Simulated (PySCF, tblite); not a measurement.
**C4H15NSi3: geometry, infrared bands and NMR shifts**

Wanted: the infrared bands and NMR shifts of C4H15NSi3 (`C=C(C)[SiH2]C[SiH2]N[SiH3]`), by calculation.

The runs use tblite 0.8.0 and PySCF 2.14.0, with density-fitted response routines of our own; the level of theory stands in each step. All values are computed, except where a source is named. Atoms are numbered from 0 throughout.

**1. The molecule as given**

23 atoms, charge 0, multiplicity 1; geometry from: force field or distance geometry start.

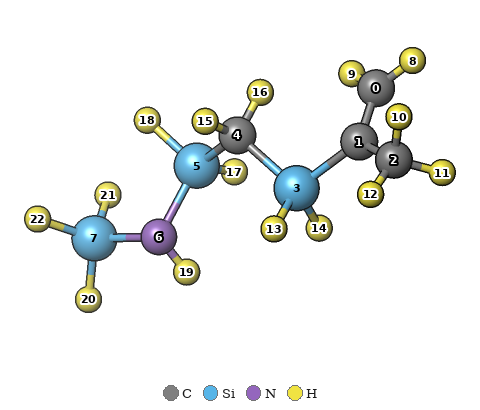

The starting geometry (carbon grey, silicon blue, nitrogen purple, hydrogen yellow), atoms numbered; sticks join atoms by distance.

**2. Optimising the geometry with GFN2-xTB**

What the job is given:

```
{"job": {"kind": "relax", "xc": "GFN2-xTB", "basis": "xTB"}, "charge": 0, "multiplicity": 1}
C     -3.000300    -1.122400     0.637600
C     -2.687300    -0.207600    -0.307900
C     -3.833200     0.415400    -1.000100
Si    -0.933100     0.226900    -0.690000
C      0.030000     0.174800     0.900100
Si     1.788000    -0.368200     0.676400
N      2.736000     0.663300    -0.440400
Si     4.462500     0.546300     0.114100
H     -4.020400    -1.383500     0.872800
H     -2.197700    -1.585700     1.161100
H     -4.584000     0.629500    -0.193200
H     -4.358500    -0.326300    -1.668400
H     -3.570600     1.343900    -1.512700
H     -0.901400     1.525700    -1.341800
H     -0.354300    -0.731700    -1.661700
H     -0.035300     1.142200     1.440900
H     -0.449500    -0.573400     1.576000
H      1.943200    -1.752600     0.257000
H      2.429100    -0.214800     2.024200
H      2.746200     0.219400    -1.379300
H      5.341000     0.452200    -1.053800
H      4.601800    -0.713500     0.897200
H      4.843000     1.667200     0.974900
```

On the command line:

```bash
$ OMP_NUM_THREADS=1 python probes_run.py task.json out
```

One launch serves the whole session: the jobs run in the order shown.

The program printed:

```text
step      E/eV     max force
  0    -660.99911    2.116
  1    -661.19531    1.744
  2    -661.29092    0.837
  3    -661.34486    0.694
  4    -661.42274    0.553
  5    -661.45934    0.584
  6    -661.50453    0.582
  7    -661.53854    0.474
  8    -661.57188    0.385
  9    -661.59963    0.401
 10    -661.62537    0.481
 11    -661.65050    0.483
 12    -661.67503    0.365
 13    -661.69283    0.258
 14    -661.70296    0.570
 15    -661.71359    0.285
 16    -661.72791    0.218
 17    -661.73830    0.184
 18    -661.74779    0.176
 19    -661.75372    0.175
 20    -661.76094    0.177
 21    -661.76723    0.235
 22    -661.77245    0.230
 23    -661.77699    0.127
 24    -661.78100    0.139
 25    -661.78484    0.153
 26    -661.78890    0.206
 27    -661.79292    0.184
 28    -661.79705    0.146
 29    -661.80126    0.139
 30    -661.80521    0.151
 31    -661.80819    0.140
 32    -661.81002    0.082
 33    -661.81132    0.064
 34    -661.81266    0.081
 35    -661.81419    0.102
 36    -661.81580    0.101
 37    -661.81741    0.092
 38    -661.81916    0.096
 39    -661.82127    0.108
 40    -661.82356    0.104
 41    -661.82544    0.096
 42    -661.82678    0.081
 43    -661.82791    0.063
 44    -661.82913    0.077
 45    -661.83050    0.073
 46    -661.83197    0.108
 47    -661.83363    0.137
 48    -661.83573    0.147
 49    -661.83839    0.135
 50    -661.84112    0.110
 51    -661.84331    0.081
 52    -661.84492    0.093
 53    -661.84628    0.105
 54    -661.84755    0.100
 55    -661.84897    0.094
 56    -661.85039    0.083
 57    -661.85176    0.083
 58    -661.85253    0.079
 59    -661.85338    0.058
 60    -661.85406    0.064
 61    -661.85477    0.056
 62    -661.85549    0.056
 63    -661.85611    0.048
 64    -661.85661    0.049
 65    -661.85709    0.052
 66    -661.85766    0.056
 67    -661.85835    0.071
 68    -661.85927    0.075
 69    -661.86053    0.094
 70    -661.86228    0.093
 71    -661.86445    0.103
 72    -661.86668    0.166
 73    -661.85569    0.476
 74    -661.87007    0.097
 75    -661.87187    0.089
 76    -661.87580    0.225
 77    -661.87818    0.082
 78    -661.87922    0.075
 79    -661.88174    0.115
 80    -661.88287    0.065
 81    -661.88470    0.069
 82    -661.88603    0.069
 83    -661.88718    0.069
 84    -661.88801    0.070
 85    -661.88893    0.077
 86    -661.88980    0.099
 87    -661.89057    0.068
 88    -661.89110    0.067
 89    -661.89156    0.042
 90    -661.89196    0.037
 91    -661.89235    0.038
 92    -661.89260    0.038
 93    -661.89284    0.036
 94    -661.89308    0.034
 95    -661.89339    0.040
 96    -661.89371    0.041
 97    -661.89397    0.032
 98    -661.89412    0.022
 99    -661.89425    0.026
100    -661.89442    0.041
101    -661.89465    0.048
102    -661.89507    0.039
103    -661.89528    0.028
104    -661.89547    0.030
105    -661.89567    0.029
106    -661.89591    0.040
107    -661.89619    0.045
108    -661.89644    0.041
109    -661.89663    0.030
110    -661.89681    0.035
111    -661.89707    0.039
112    -661.89745    0.046
113    -661.89798    0.049
114    -661.89853    0.042
115    -661.89899    0.042
116    -661.89937    0.042
117    -661.89977    0.043
118    -661.90031    0.043
119    -661.90098    0.052
120    -661.90169    0.055
121    -661.90231    0.058
122    -661.90284    0.045
123    -661.90339    0.042
124    -661.90403    0.050
125    -661.90453    0.056
126    -661.90516    0.048
127    -661.90561    0.046
128    -661.90606    0.052
129    -661.90655    0.052
130    -661.90716    0.070
131    -661.90774    0.077
132    -661.90834    0.068
133    -661.90900    0.083
134    -661.90975    0.092
135    -661.91050    0.087
136    -661.91127    0.081
137    -661.91184    0.069
138    -661.91241    0.069
139    -661.91293    0.065
140    -661.91345    0.062
141    -661.91391    0.072
142    -661.91443    0.078
143    -661.91525    0.086
144    -661.91621    0.060
145    -661.91683    0.077
146    -661.91722    0.060
147    -661.91771    0.057
148    -661.91836    0.050
149    -661.91899    0.038
150    -661.91953    0.045
151    -661.91986    0.038
152    -661.92011    0.040
153    -661.92037    0.036
154    -661.92063    0.036
155    -661.92082    0.028
156    -661.92098    0.041
157    -661.92116    0.031
158    -661.92137    0.032
159    -661.92157    0.028
160    -661.92176    0.027
161    -661.92199    0.032
162    -661.92226    0.044
163    -661.92253    0.038
164    -661.92273    0.030
165    -661.92288    0.025
166    -661.92302    0.023
167    -661.92317    0.029
168    -661.92333    0.028
169    -661.92350    0.027
170    -661.92366    0.028
171    -661.92382    0.026
172    -661.92394    0.025
173    -661.92403    0.026
174    -661.92412    0.018
175    -661.92421    0.019
176    -661.92429    0.023
177    -661.92436    0.019
178    -661.92443    0.020
179    -661.92450    0.020
180    -661.92459    0.018
181    -661.92468    0.019
182    -661.92477    0.020
183    -661.92485    0.019
184    -661.92493    0.026
185    -661.92503    0.029
186    -661.92514    0.028
187    -661.92528    0.029
188    -661.92546    0.040
189    -661.92571    0.046
190    -661.92601    0.045
191    -661.92634    0.048
192    -661.92666    0.039
193    -661.92693    0.067
194    -661.92718    0.048
195    -661.92745    0.042
196    -661.92788    0.049
197    -661.92813    0.038
198    -661.92850    0.036
199    -661.92871    0.036
200    -661.92889    0.032
201    -661.92905    0.026
202    -661.92919    0.028
203    -661.92934    0.032
204    -661.92946    0.032
205    -661.92959    0.032
206    -661.92972    0.026
207    -661.92987    0.027
208    -661.93002    0.029
209    -661.93015    0.022
210    -661.93023    0.018
211    -661.93027    0.025
212    -661.93030    0.017
213    -661.93033    0.012
214    -661.93037    0.013
215    -661.93040    0.012
216    -661.93044    0.012
217    -661.93047    0.012
218    -661.93052    0.013
219    -661.93057    0.015
220    -661.93063    0.015
221    -661.93070    0.014
222    -661.93077    0.016
223    -661.93086    0.018
224    -661.93094    0.018
225    -661.93100    0.017
226    -661.93106    0.015
227    -661.93111    0.015
228    -661.93115    0.015
229    -661.93120    0.014
230    -661.93125    0.013
231    -661.93131    0.019
232    -661.93138    0.026
233    -661.93149    0.029
234    -661.93166    0.036
235    -661.93187    0.040
236    -661.93203    0.033
237    -661.93227    0.060
238    -661.93249    0.038
239    -661.93280    0.037
240    -661.93303    0.050
241    -661.93342    0.058
242    -661.93396    0.062
243    -661.93423    0.092
244    -661.93468    0.036
245    -661.93505    0.077
246    -661.93561    0.070
247    -661.93631    0.045
248    -661.93719    0.120
249    -661.93784    0.099
250    -661.93874    0.089
251    -661.93976    0.070
252    -661.93403    0.450
253    -661.94124    0.057
254    -661.94193    0.058
255    -661.94290    0.159
256    -661.94399    0.098
257    -661.94483    0.099
258    -661.94688    0.100
259    -661.94792    0.062
260    -661.94889    0.089
261    -661.94945    0.106
262    -661.95000    0.117
263    -661.95057    0.053
264    -661.95104    0.062
265    -661.95163    0.059
266    -661.95226    0.066
267    -661.95271    0.060
268    -661.95315    0.081
269    -661.95359    0.051
270    -661.95398    0.066
271    -661.95433    0.044
272    -661.95457    0.056
273    -661.95479    0.053
274    -661.95492    0.029
275    -661.95506    0.043
276    -661.95517    0.034
277    -661.95532    0.016
278    -661.95543    0.014
279    -661.95550    0.014
280    -661.95554    0.015
281    -661.95557    0.013
282    -661.95561    0.011
283    -661.95565    0.017
284    -661.95567    0.017
285    -661.95570    0.010
```

It took 5.4 s on 1 thread of Arm Neoverse N1, shared host.

Step by step: (not every step is listed)

```
step  energy from step 0 (eV)  largest force (eV/Å)
   0                   0.0000                2.1160
   1                  -0.1962                1.7444
   2                  -0.2918                0.8369
   3                  -0.3458                0.6938
   4                  -0.4236                0.5531
   5                  -0.4602                0.5835
   6                  -0.5054                0.5824
   7                  -0.5394                0.4744
   8                  -0.5728                0.3854
  35                  -0.8151                0.1016
  62                  -0.8564                0.0561
  89                  -0.8925                0.0419
 116                  -0.9003                0.0419
 143                  -0.9161                0.0862
 170                  -0.9246                0.0285
 197                  -0.9290                0.0385
 224                  -0.9318                0.0181
 251                  -0.9407                0.0703
 278                  -0.9563                0.0141
 280                  -0.9564                0.0154
 281                  -0.9565                0.0133
 282                  -0.9565                0.0112
 283                  -0.9565                0.0168
 284                  -0.9566                0.0167
 285                  -0.9566                0.0099
```

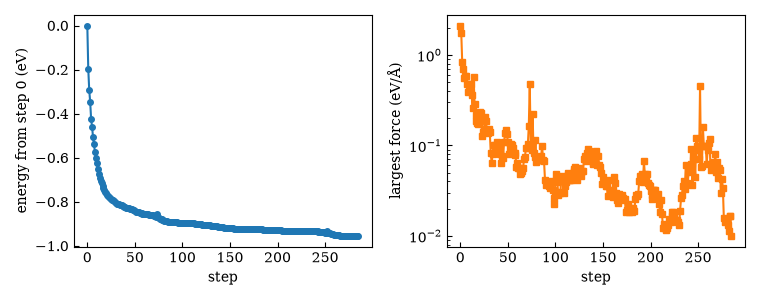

Energy and largest force along the relaxation.

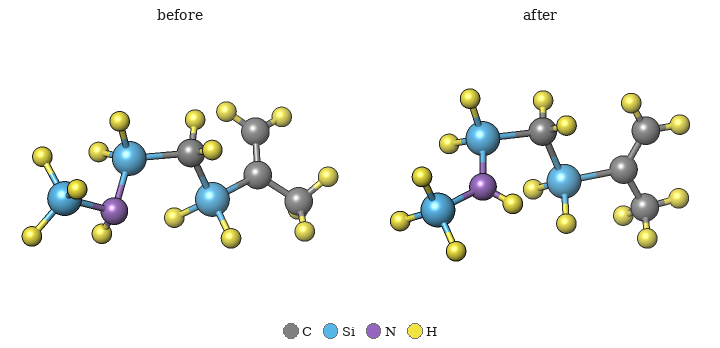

The geometry before (left) and after (right).

Close pairs (by a distance rule), those that changed most:

```
  bond  before (Å)  after (Å)  change (Å)
N6–Si7       1.817      1.729      -0.088
Si5–N6       1.792      1.728      -0.063
C1–Si3       1.847      1.893      +0.046
C4–Si5       1.853      1.894      +0.040
C2–H11       1.128      1.089      -0.039
Si3–C4       1.860      1.894      +0.034
C2–H10       1.123      1.089      -0.034
N6–H19       1.039      1.006      -0.033
```

The final coordinates are the input of the step that follows.

(Part 1 of 2 ends here.)
